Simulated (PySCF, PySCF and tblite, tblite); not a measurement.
**C3H8OS: a path driven as rotation about a bond, and NMR exchange**

How fast is rotation about a bond in C3H8OS (`CC[S@@](C)=O`), and when do the exchanging lines merge?

Computed with tblite 0.8.0 (tight binding) and PySCF 2.14.0 (DFT, with response routines of our own); each step states its level. Atoms count from 0 throughout.

## 1. The starting structure

13 atoms, charge 0, multiplicity 1; geometry from: force field or distance geometry start.

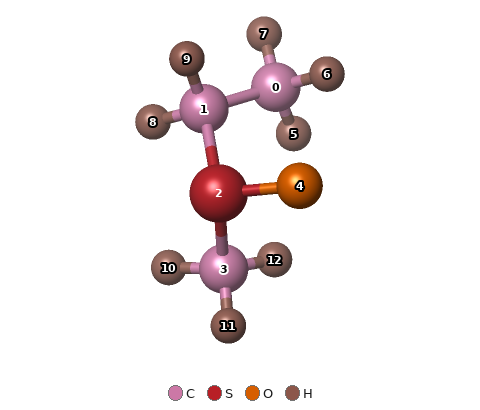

The starting geometry (carbon pink, sulfur red, oxygen orange, hydrogen brown), atoms numbered.

## 2. GFN2-xTB relaxation, start minimum

Job settings and geometry (Å):

```
{"job": {"xc": "GFN2-xTB", "basis": "xTB", "kind": "relax"}, "charge": 0, "multiplicity": 1}
C     -1.457300     0.074900    -0.555600
C     -0.649000    -0.830300     0.324100
S      0.707000     0.018200     1.215600
C      1.773700     0.308800    -0.219200
O      0.186000     1.351300     1.684200
H     -0.875900     0.500100    -1.371400
H     -1.898400     0.910500     0.009600
H     -2.283800    -0.479300    -1.002000
H     -0.208900    -1.663600    -0.240300
H     -1.294800    -1.269900     1.108000
H      2.010400    -0.654600    -0.687400
H      2.694800     0.761700     0.145400
H      1.291900     0.972500    -0.917800
```

Started as:

```
> OMP_NUM_THREADS=1 python ens_run.py task.json out
```

The driver reads the study from task.json and runs its stages one after another.

Log:

```text
step      E/eV     max force
  0    -483.89330    2.143
  1    -483.96678    0.995
  2    -483.97901    0.334
  3    -483.98424    0.191
  4    -483.98612    0.135
  5    -483.98788    0.148
  6    -483.98886    0.088
  7    -483.98967    0.077
  8    -483.99033    0.072
  9    -483.99104    0.086
 10    -483.99181    0.079
 11    -483.99260    0.075
 12    -483.99339    0.074
 13    -483.99421    0.076
 14    -483.99506    0.079
 15    -483.99588    0.084
 16    -483.99662    0.073
 17    -483.99731    0.070
 18    -483.99800    0.076
 19    -483.99864    0.057
 20    -483.99912    0.057
 21    -483.99944    0.046
 22    -483.99972    0.040
 23    -484.00003    0.044
 24    -484.00044    0.058
 25    -484.00095    0.063
 26    -484.00154    0.071
 27    -484.00221    0.074
 28    -484.00296    0.081
 29    -484.00370    0.079
 30    -484.00434    0.069
 31    -484.00490    0.067
 32    -484.00534    0.050
 33    -484.00562    0.042
 34    -484.00587    0.037
 35    -484.00617    0.053
 36    -484.00646    0.049
 37    -484.00670    0.037
 38    -484.00688    0.033
 39    -484.00704    0.029
 40    -484.00721    0.033
 41    -484.00733    0.024
 42    -484.00740    0.017
 43    -484.00744    0.018
 44    -484.00750    0.021
 45    -484.00758    0.021
 46    -484.00764    0.018
 47    -484.00769    0.018
 48    -484.00775    0.021
 49    -484.00783    0.030
 50    -484.00793    0.030
 51    -484.00800    0.021
 52    -484.00804    0.017
 53    -484.00807    0.017
 54    -484.00812    0.022
 55    -484.00818    0.023
 56    -484.00822    0.014
 57    -484.00825    0.015
 58    -484.00827    0.014
 59    -484.00830    0.016
 60    -484.00832    0.015
 61    -484.00834    0.013
 62    -484.00835    0.013
 63    -484.00837    0.012
 64    -484.00840    0.016
 65    -484.00843    0.014
 66    -484.00846    0.014
 67    -484.00849    0.013
 68    -484.00852    0.015
 69    -484.00854    0.016
 70    -484.00856    0.010
 71    -484.00857    0.008
 72    -484.00858    0.007
 73    -484.00859    0.007
 74    -484.00860    0.007
 75    -484.00860    0.005
 76    -484.00860    0.002
```

The energy fell by 0.115 eV, and the atoms moved 0.15 Å (root mean square).

## 3. Relaxed scan, rotation

Job settings and geometry (Å):

```
{"job": {"xc": "GFN2-xTB", "basis": "xTB", "coordinate": [["t", [0, 1, 2, 3], 0.16666666666666666], ["t", [0, 1, 2, 4], 0.16666666666666666], ["t", [8, 1, 2, 3], 0.16666666666666666], ["t", [8, 1, 2, 4], 0.16666666666666666], ["t", [9, 1, 2, 3], 0.16666666666666666], ["t", [9, 1, 2, 4], 0.16666666666666666]], "kind": "drive"}, "charge": 0, "multiplicity": 1}
C     -1.440921     0.079096    -0.569787
C     -0.664891    -0.886455     0.297699
S      0.680743    -0.009396     1.250618
C      1.770852     0.336704    -0.202758
O      0.109398     1.282141     1.633921
H     -0.912375     0.301627    -1.493924
H     -1.584953     1.006203    -0.014338
H     -2.417920    -0.325416    -0.823980
H     -0.192992    -1.690987    -0.260803
H     -1.306287    -1.314480     1.067691
H      2.061308    -0.605243    -0.652715
H      2.646678     0.857286     0.170494
H      1.246972     0.969406    -0.908926
```

Log:

```text
point  coordinate     E/eV
  0     30.700     -483.99128
  1     15.700     -483.95440
  2      0.600     -483.92038
  3    -14.800     -483.94850
  4    -29.800     -483.97275
  5    -44.800     -483.99346
  6    -59.600     -483.99904
  7    -74.400     -483.98775
```

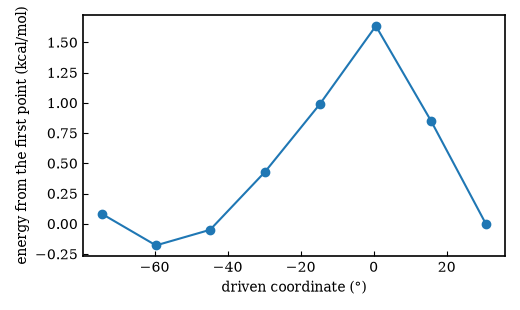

Energy along the scan.

## 4. Nudged elastic band, leg 1

Job settings and geometry (Å):

```
{"job": {"xc": "GFN2-xTB", "basis": "xTB", "kind": "neb"}, "charge": 0, "multiplicity": 1}
C     -1.440921     0.079096    -0.569787
C     -0.664891    -0.886455     0.297699
S      0.680743    -0.009396     1.250618
C      1.770852     0.336704    -0.202758
O      0.109398     1.282141     1.633921
H     -0.912375     0.301627    -1.493924
H     -1.584953     1.006203    -0.014338
H     -2.417920    -0.325416    -0.823980
H     -0.192992    -1.690987    -0.260803
H     -1.306287    -1.314480     1.067691
H      2.061308    -0.605243    -0.652715
H      2.646678     0.857286     0.170494
H      1.246972     0.969406    -0.908926
```

Log:

```text
image   E - E0 / eV
  0       0.0000
  1       0.0310
  2       0.0800
  3       0.0950
  4       0.0537
  5       0.0204
  6       0.0076
```

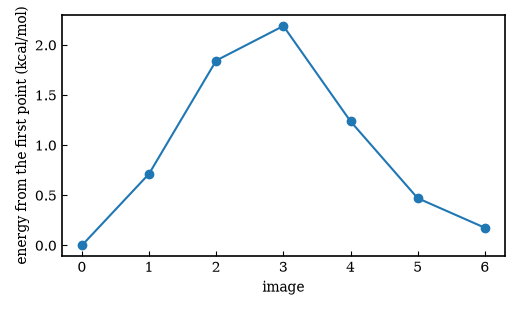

Energy along the band.

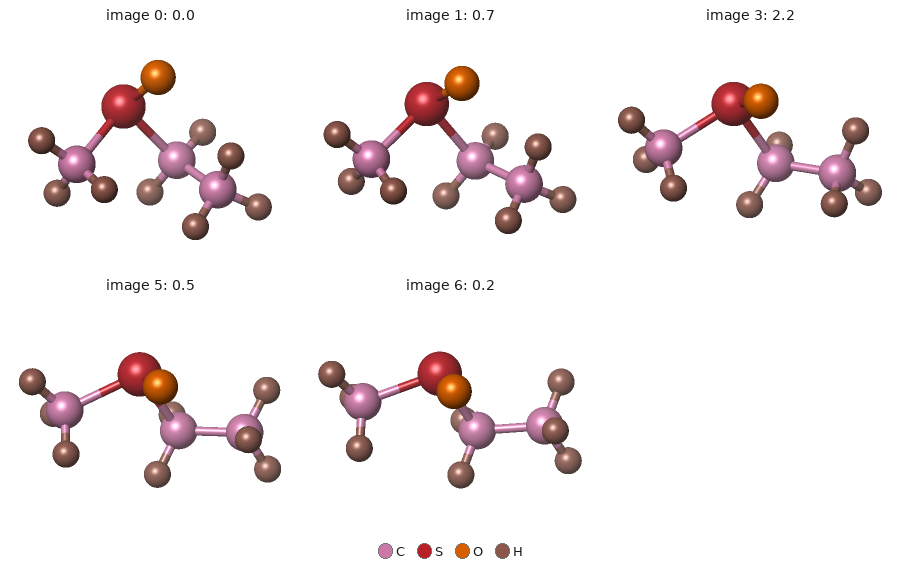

Images along the band, with energies in kcal/mol.

## 5. Saddle search, leg 1

Job settings and geometry (Å):

```
{"job": {"xc": "GFN2-xTB", "basis": "xTB", "kind": "saddle"}, "charge": 0, "multiplicity": 1}
C     -1.854018     0.059384    -0.308987
C     -0.588741    -0.694952     0.043315
S      0.543780     0.389961     1.079990
C      2.063371     0.106084     0.064107
O      0.148732     1.774213     0.823671
H     -1.688826     0.701981    -1.169643
H     -2.155700     0.692817     0.522883
H     -2.665498    -0.629254    -0.536253
H     -0.062103    -1.030258    -0.847255
H     -0.797067    -1.554381     0.679678
H      2.283395    -0.954828     0.053456
H      2.877806     0.650724     0.531532
H      1.894870     0.488511    -0.936494
```

Log:

```text
step      E/eV     max force
  0    -483.91364   0.0426
  1    -483.91876   0.0650
  2    -483.92487   0.1400
  3    -483.92203   0.0339
  4    -483.92652   0.0730
  5    -483.92328   0.0310
  6    -483.92578   0.0281
  7    -483.92904   0.0537
  8    -483.93109   0.0835
  9    -483.93360   0.0792
 10    -483.93626   0.1123
 11    -483.93846   0.0672
 12    -483.93920   0.0525
 13    -483.93950   0.0239
 14    -483.93953   0.0122
 15    -483.93940   0.0440
 16    -483.93955   0.0017
lowest wavenumbers (cm-1): -81.0 134.7 190.2 223.9 276.2 331.1
```

Point group C1; 1 imaginary mode, 81i cm⁻¹, carried by C0, H5, C3, H6. Steps downhill from it reached both ends.

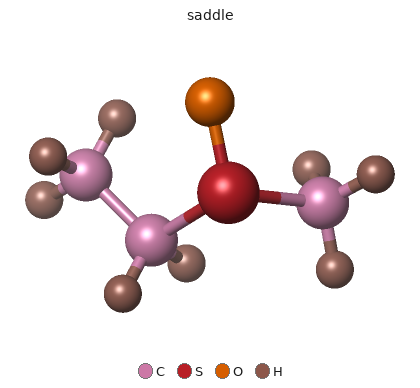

The saddle point.

## 6. Shieldings, start: CAM-B3LYP/pcSseg-1

Job settings and geometry (Å):

```
{"job": {"kind": "nmr", "xc": "CAM-B3LYP", "basis": "pcSseg-1", "pop": false}, "charge": 0, "multiplicity": 1}
C     -1.440921     0.079096    -0.569787
C     -0.664891    -0.886455     0.297699
S      0.680743    -0.009396     1.250618
C      1.770852     0.336704    -0.202758
O      0.109398     1.282141     1.633921
H     -0.912375     0.301627    -1.493924
H     -1.584953     1.006203    -0.014338
H     -2.417920    -0.325416    -0.823980
H     -0.192992    -1.690987    -0.260803
H     -1.306287    -1.314480     1.067691
H      2.061308    -0.605243    -0.652715
H      2.646678     0.857286     0.170494
H      1.246972     0.969406    -0.908926
```

Log:

```text
coarse grid: 10928 points
cycle   1  E = -592.1623277138  dE =  7.695e-01  |g| = 9.013e-01  |ddm| = 3.147e+00
cycle   2  E = -591.8099443500  dE =  3.524e-01  |g| = 1.632e+00  |ddm| = 2.709e+00
cycle   3  E = -592.3176943981  dE = -5.078e-01  |g| = 1.145e-01  |ddm| = 2.009e+00
cycle   4  E = -592.3200788889  dE = -2.384e-03  |g| = 5.853e-02  |ddm| = 1.317e-01
cycle   5  E = -592.3208963430  dE = -8.175e-04  |g| = 7.529e-03  |ddm| = 5.649e-02
cycle   6  E = -592.3209114265  dE = -1.508e-05  |g| = 1.686e-03  |ddm| = 9.593e-03
cycle   7  E = -592.3209122422  dE = -8.156e-07  |g| = 6.857e-04  |ddm| = 3.523e-03
final grid: 99560 points
cycle   8  E = -592.3715611559  dE = -2.026e-05  |g| = 4.095e-03  |ddm| = 1.136e-02
cycle   9  E = -592.3715607457  dE =  4.101e-07  |g| = 4.388e-03  |ddm| = 5.696e-03
cycle  10  E = -592.3715649649  dE = -4.219e-06  |g| = 8.868e-04  |ddm| = 3.757e-03
cycle  11  E = -592.3715650999  dE = -1.350e-07  |g| = 1.486e-04  |ddm| = 7.938e-04
cycle  12  E = -592.3715651046  dE = -4.624e-09  |g| = 4.945e-05  |ddm| = 1.814e-04
cycle  13  E = -592.3715651051  dE = -5.444e-10  |g| = 9.739e-06  |ddm| = 8.018e-05
converged SCF energy = -592.3715651051

GIAO shielding tensors (ppm)
atom      isotropic    diamagn.    paramagn.     s11        s22        s33       span
  0 C      185.692     247.683     -61.990    175.568    183.605    197.904     22.337
  1 C      133.858     253.585    -119.727    109.668    123.489    168.417     58.749
  2 S      195.142    1052.974    -857.831     29.787    128.820    426.820    397.032
  3 C      142.754     253.753    -111.000    104.626    136.368    187.267     82.641
  4 O      299.249     399.345    -100.096     82.680    314.196    500.872    418.192
  5 H       30.903      31.442      -0.539     25.693     29.364     37.652     11.960
  6 H       29.360      30.403      -1.043     23.943     29.507     34.631     10.687
  7 H       30.701      29.107       1.594     25.639     27.976     38.488     12.849
  8 H       29.938      32.514      -2.577     27.106     27.917     34.789      7.683
  9 H       29.168      31.155      -1.988     24.317     28.363     34.823     10.507
 10 H       30.550      31.321      -0.772     26.371     28.365     36.913     10.542
 11 H       29.330      29.433      -0.103     26.446     27.130     34.412      7.966
 12 H       29.262      32.228      -2.966     25.461     29.985     32.340      6.879
```

It took 12 s on 1 thread of Arm Neoverse V1, shared host; peak memory 0.66 GiB.

In short: HOMO -7.92 eV, LUMO 1.98 eV; dipole 3.74 D.

## 7. Shieldings, saddle of leg 1: CAM-B3LYP/pcSseg-1

Job settings and geometry (Å):

```
{"job": {"kind": "nmr", "xc": "CAM-B3LYP", "basis": "pcSseg-1", "pop": false}, "charge": 0, "multiplicity": 1}
C     -1.775863     0.084137    -0.333798
C     -0.612377    -0.737390     0.174652
S      0.585266     0.361340     1.123997
C      2.012126     0.122778    -0.030484
O      0.140399     1.737949     0.911307
H     -1.410518     0.922166    -0.923450
H     -2.347966     0.487940     0.497666
H     -2.433217    -0.522847    -0.953197
H     -0.075897    -1.218528    -0.639504
H     -0.936414    -1.496069     0.885559
H      2.307793    -0.919740    -0.005145
H      2.824637     0.749841     0.322103
H      1.722029     0.428424    -1.029706
```

Log:

```text
coarse grid: 10928 points
cycle   1  E = -592.1574565018  dE =  7.575e-01  |g| = 9.046e-01  |ddm| = 3.148e+00
cycle   2  E = -591.7873829334  dE =  3.701e-01  |g| = 1.659e+00  |ddm| = 2.766e+00
cycle   3  E = -592.3140543623  dE = -5.267e-01  |g| = 1.157e-01  |ddm| = 2.059e+00
cycle   4  E = -592.3165128125  dE = -2.458e-03  |g| = 5.878e-02  |ddm| = 1.335e-01
cycle   5  E = -592.3173375762  dE = -8.248e-04  |g| = 7.721e-03  |ddm| = 5.586e-02
cycle   6  E = -592.3173533823  dE = -1.581e-05  |g| = 1.884e-03  |ddm| = 9.899e-03
cycle   7  E = -592.3173543854  dE = -1.003e-06  |g| = 7.142e-04  |ddm| = 3.744e-03
final grid: 99560 points
cycle   8  E = -592.3679803331  dE = -2.021e-05  |g| = 4.056e-03  |ddm| = 1.126e-02
cycle   9  E = -592.3679799374  dE =  3.957e-07  |g| = 4.368e-03  |ddm| = 5.647e-03
cycle  10  E = -592.3679840303  dE = -4.093e-06  |g| = 9.092e-04  |ddm| = 3.677e-03
cycle  11  E = -592.3679841739  dE = -1.436e-07  |g| = 1.393e-04  |ddm| = 8.187e-04
cycle  12  E = -592.3679841782  dE = -4.242e-09  |g| = 4.823e-05  |ddm| = 1.801e-04
cycle  13  E = -592.3679841787  dE = -5.223e-10  |g| = 9.643e-06  |ddm| = 7.865e-05
converged SCF energy = -592.3679841787

GIAO shielding tensors (ppm)
atom      isotropic    diamagn.    paramagn.     s11        s22        s33       span
  0 C      179.191     245.466     -66.274    173.629    179.566    184.378     10.749
  1 C      133.300     254.659    -121.359     96.659    128.602    174.640     77.981
  2 S      193.381    1053.023    -859.642     32.221    108.828    439.094    406.872
  3 C      134.438     253.750    -119.312    101.437    120.590    181.287     79.850
  4 O      302.816     399.058     -96.242     75.466    318.553    514.431    438.965
  5 H       30.037      30.628      -0.591     25.139     29.368     35.604     10.465
  6 H       30.730      29.531       1.200     26.174     28.166     37.850     11.676
  7 H       30.568      28.740       1.828     26.170     27.857     37.676     11.506
  8 H       29.612      33.830      -4.218     25.243     30.049     33.543      8.300
  9 H       29.123      31.744      -2.621     25.514     28.181     33.673      8.159
 10 H       30.219      31.075      -0.856     26.781     28.036     35.839      9.057
 11 H       29.227      29.395      -0.168     26.235     27.060     34.386      8.151
 12 H       29.405      32.077      -2.672     26.662     28.735     32.816      6.154
```

Run time: 12 s. Hardware: 1 thread of Arm Neoverse V1, shared host; peak memory 0.68 GiB.

In short: HOMO -7.85 eV, LUMO 1.87 eV; dipole 3.70 D.

## 8. Shieldings, end: CAM-B3LYP/pcSseg-1

Job settings and geometry (Å):

```
{"job": {"kind": "nmr", "xc": "CAM-B3LYP", "basis": "pcSseg-1", "pop": false}, "charge": 0, "multiplicity": 1}
C     -1.995239    -0.012174    -0.170760
C     -0.557129    -0.487212    -0.217114
S      0.498992     0.725786     0.723322
C      2.104653    -0.040006     0.211303
O      0.402242     1.986958    -0.010550
H     -2.051004     1.005571    -0.551597
H     -2.368384    -0.018493     0.851067
H     -2.634904    -0.647853    -0.779842
H     -0.191320    -0.526556    -1.241509
H     -0.431795    -1.454797     0.264830
H      2.138110    -1.058573     0.579480
H      2.903022     0.544105     0.656930
H      2.190276    -0.009850    -0.869043
```

Log:

```text
coarse grid: 10928 points
cycle   1  E = -592.1606395344  dE =  7.641e-01  |g| = 9.059e-01  |ddm| = 3.154e+00
cycle   2  E = -591.8035130838  dE =  3.571e-01  |g| = 1.641e+00  |ddm| = 2.624e+00
cycle   3  E = -592.3178889681  dE = -5.144e-01  |g| = 1.140e-01  |ddm| = 1.936e+00
cycle   4  E = -592.3203017035  dE = -2.413e-03  |g| = 5.674e-02  |ddm| = 1.292e-01
cycle   5  E = -592.3210683007  dE = -7.666e-04  |g| = 7.401e-03  |ddm| = 5.292e-02
cycle   6  E = -592.3210824120  dE = -1.411e-05  |g| = 2.175e-03  |ddm| = 9.440e-03
cycle   7  E = -592.3210836509  dE = -1.239e-06  |g| = 6.837e-04  |ddm| = 3.605e-03
final grid: 99560 points
cycle   8  E = -592.3715371385  dE = -1.884e-05  |g| = 4.025e-03  |ddm| = 1.066e-02
cycle   9  E = -592.3715367680  dE =  3.706e-07  |g| = 4.332e-03  |ddm| = 5.612e-03
cycle  10  E = -592.3715407785  dE = -4.011e-06  |g| = 9.230e-04  |ddm| = 3.596e-03
cycle  11  E = -592.3715409269  dE = -1.483e-07  |g| = 1.156e-04  |ddm| = 7.725e-04
cycle  12  E = -592.3715409300  dE = -3.115e-09  |g| = 4.594e-05  |ddm| = 1.624e-04
cycle  13  E = -592.3715409305  dE = -4.741e-10  |g| = 9.448e-06  |ddm| = 7.420e-05
converged SCF energy = -592.3715409305

GIAO shielding tensors (ppm)
atom      isotropic    diamagn.    paramagn.     s11        s22        s33       span
  0 C      175.306     245.564     -70.259    163.002    176.576    186.339     23.336
  1 C      125.519     254.893    -129.374    103.439    105.718    167.401     63.962
  2 S      171.812    1053.781    -881.968      1.345     92.066    422.026    420.681
  3 C      137.009     253.364    -116.356    105.004    121.863    184.158     79.154
  4 O      295.347     398.722    -103.375     73.675    342.579    469.789    396.114
  5 H       29.879      29.645       0.234     25.172     29.509     34.955      9.782
  6 H       30.737      29.329       1.408     26.414     28.407     37.390     10.976
  7 H       30.375      28.393       1.982     25.724     27.682     37.719     11.996
  8 H       29.383      33.582      -4.199     25.272     29.848     33.028      7.756
  9 H       29.715      33.070      -3.355     25.502     29.832     33.813      8.311
 10 H       30.036      31.190      -1.154     26.448     28.037     35.621      9.173
 11 H       29.048      29.209      -0.161     26.024     26.921     34.200      8.176
 12 H       29.409      31.434      -2.025     26.593     28.533     33.102      6.509
```

Run time: 12 s. Hardware: 1 thread of Arm Neoverse V1, shared host; peak memory 0.68 GiB.

This run: HOMO -7.90 eV, LUMO 1.89 eV; dipole 3.78 D.

## 9. Barriers, rates and exchange

Job settings and geometry (Å):

```
{"job": {"smiles": "CCS(C)=O", "charge": 0, "mult": 1, "motion": "rotation", "what": "single bond", "atoms": [1, 2], "drives": [{"terms": [["t", [0, 1, 2, 3], 0.16666666666666666], ["t", [0, 1, 2, 4], 0.16666666666666666], ["t", [8, 1, 2, 3], 0.16666666666666666], ["t", [8, 1, 2, 4], 0.16666666666666666], ["t", [9, 1, 2, 3], 0.16666666666666666], ["t", [9, 1, 2, 4], 0.16666666666666666]], "by": -120, "n": 8}], "study": "path", "level": {"kind": "nmr", "xc": "CAM-B3LYP", "basis": "pcSseg-1"}, "fields": [80, 270, 360], "first": 2, "seed": 422, "kind": "path"}, "charge": 0, "multiplicity": 1}
C     -1.440921     0.079096    -0.569787
C     -0.664891    -0.886455     0.297699
S      0.680743    -0.009396     1.250618
C      1.770852     0.336704    -0.202758
O      0.109398     1.282141     1.633921
H     -0.912375     0.301627    -1.493924
H     -1.584953     1.006203    -0.014338
H     -2.417920    -0.325416    -0.823980
H     -0.192992    -1.690987    -0.260803
H     -1.306287    -1.314480     1.067691
H      2.061308    -0.605243    -0.652715
H      2.646678     0.857286     0.170494
H      1.246972     0.969406    -0.908926
```

Log:

```text
stationary points (kcal/mol above the start)
  n  kind          group   xTB      DFT    lowest mode
  0  minimum      C1       0.00     0.00      68.6
  1  saddle       C1       1.59     2.39     -81.0
  2  minimum      C1       0.18     0.24      60.0

GFN2-xTB energies: T/K, barrier G, reaction G (kcal/mol), k forward, k back (1/s)
 150.00     1.64     0.01    1.3e+10   1.33e+10
 200.00     1.73    -0.02   5.42e+10    5.2e+10
 250.00     1.83    -0.04   1.31e+11    1.2e+11
 298.15     1.94    -0.07   2.34e+11   2.09e+11
 350.00     2.07    -0.10   3.71e+11   3.23e+11
 400.00     2.21    -0.12   5.19e+11   4.45e+11
 500.00     2.50    -0.18   8.44e+11   7.07e+11

CAM-B3LYP/pcSseg-1 + D3(BJ) energies: T/K, barrier G, reaction G (kcal/mol), k forward, k back (1/s)
 150.00     2.43     0.08   8.89e+08   1.15e+09
 200.00     2.52     0.05   7.27e+09   8.27e+09
 250.00     2.63     0.03   2.62e+10   2.76e+10
 298.15     2.74    -0.00   6.09e+10   6.08e+10
 350.00     2.87    -0.03   1.18e+11   1.13e+11
 400.00     3.01    -0.05    1.9e+11   1.77e+11
 500.00     3.30    -0.11   3.78e+11   3.39e+11
```

Barriers by level (kcal/mol; entropies in cal/(mol K)). Zero-point and thermal terms come from xTB in every row. ΔG‡ leaves symmetry out; the rate counts one path; effective ΔG‡, where given, is the barrier that would give that rate by Eyring's equation alone:

```tsv
level	ΔE‡	with zero-point	ΔH‡	ΔS‡	ΔG‡ (298 K)	ΔE of reaction	k at 298 K (1/s)	effective ΔG‡
GFN2-xTB	1.59	1.48	1.00	-3.2	1.94	0.18	2.3e+11	1.94
CAM-B3LYP/pcSseg-1 + D3(BJ)	2.39	2.28	1.80	-3.2	2.74	0.24	6.1e+10	2.74
```

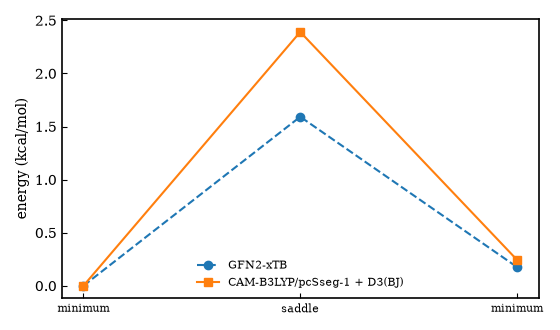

The xTB stationary points, at both levels.

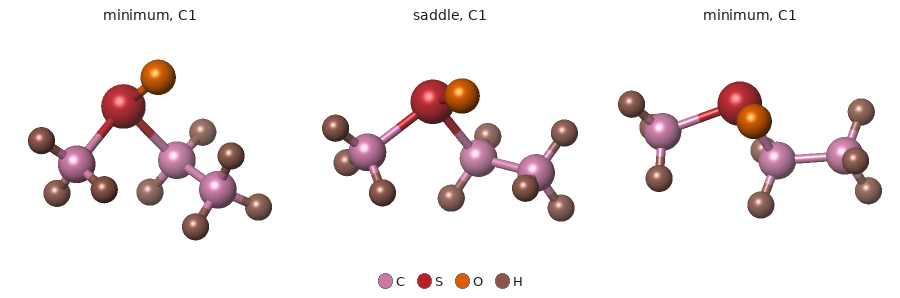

The stationary points in order.

Sites that the driver pairs across this motion, and where their lines would merge (no couplings; faster rotations or exchange between molecules can average them sooner):

```tsv
nucleus	sites: shielding (ppm)	proton frequency (MHz)	spread (Hz)	coalescence (K)	lines at 298 K
¹³C	C0: 185.7; C0 (end): 175.3	360	940	55	–
¹³C	C1: 133.9; C1 (end): 125.5	360	755	54	–
¹³C	C3: 142.8; C3 (end): 137.0	360	520	53	–
¹H	H8: 29.94; H8 (end): 29.38	360	200	51	–
¹H	H9: 29.17; H9 (end): 29.71	360	197	51	–
¹⁷O	O4: 299.2; O4 (end): 295.3	360	190	51	–
¹H	H10, H11, H12: 29.71; H10, H11, H12 (end): 29.50	360	78	49	–
```

Rows that set an atom against itself at the end compare its shielding in the two forms.

Lines of quadrupolar nuclei are broad, so their coalescence could hardly be seen.

## 10. Results

| quantity | value |
| --- | --- |
| barrier (CAM-B3LYP/pcSseg-1 + D3(BJ)) | ΔE‡ 2.4, ΔG‡(298 K) 2.7 kcal/mol |
| barrier (GFN2-xTB) | ΔE‡ 1.6 kcal/mol |
| rate at 298 K | 6.1e+10 s⁻¹ |
| end of the path | 0.2 kcal/mol from the start |

**Reading.** DFT puts the top 2.4 kcal/mol above the start (xTB: 1.6); the rate from the DFT barrier is 6.1e+10 s⁻¹ at 298 K. An error of 1.4 kcal/mol changes that rate tenfold.
